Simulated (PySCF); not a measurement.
# C4H5O2: the cost of one run

Computed with PySCF 2.14.0, with density-fitted response routines of our own, on a single molecule in the gas phase. Atoms are numbered from 0 throughout.

**1. The molecule as given**

11 atoms, charge -1, multiplicity 1; geometry from: GFN2-xTB.

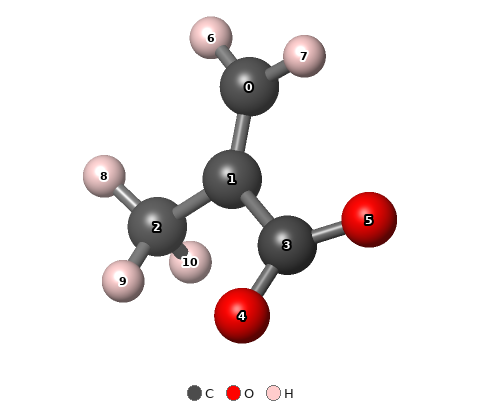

As it starts; carbon dark grey, oxygen red, hydrogen pink, atoms numbered.

**2. TDDFT and polarisability: PBE0/def2-SVPD**

The job: settings as JSON, then the geometry in Å.

```
{"job": {"kind": "uv", "xc": "PBE0", "basis": "def2-SVPD", "nstates": 8, "ntriplets": 3}, "charge": -1, "multiplicity": 1}
C     -0.750897    -1.275516     0.147458
C     -0.151511    -0.105834    -0.001031
C      1.328364     0.045220    -0.169547
C     -0.971993     1.223946     0.061289
O     -0.348690     2.204672     0.500158
O     -2.150096     1.153217    -0.316361
H     -0.216450    -2.221945     0.149926
H     -1.821579    -1.327674     0.262203
H      1.876320    -0.836492     0.171191
H      1.647193     0.923606     0.390157
H      1.564764     0.219470    -1.221407
```

With the program's defaults for keys left out, this is: TDDFT PBE0/def2-SVPD, vertical, gas phase, core orbitals frozen in the response.

Started as:

```sh
$ OMP_NUM_THREADS=1 python probes_run.py task.json out
```

One launch serves the whole session: the jobs run in the order shown.

**Question.** How long does this first job take on 1 thread of Arm Neoverse V2, shared host, and how much memory does it need?

About 15 s, with a peak of 0.69 GiB.
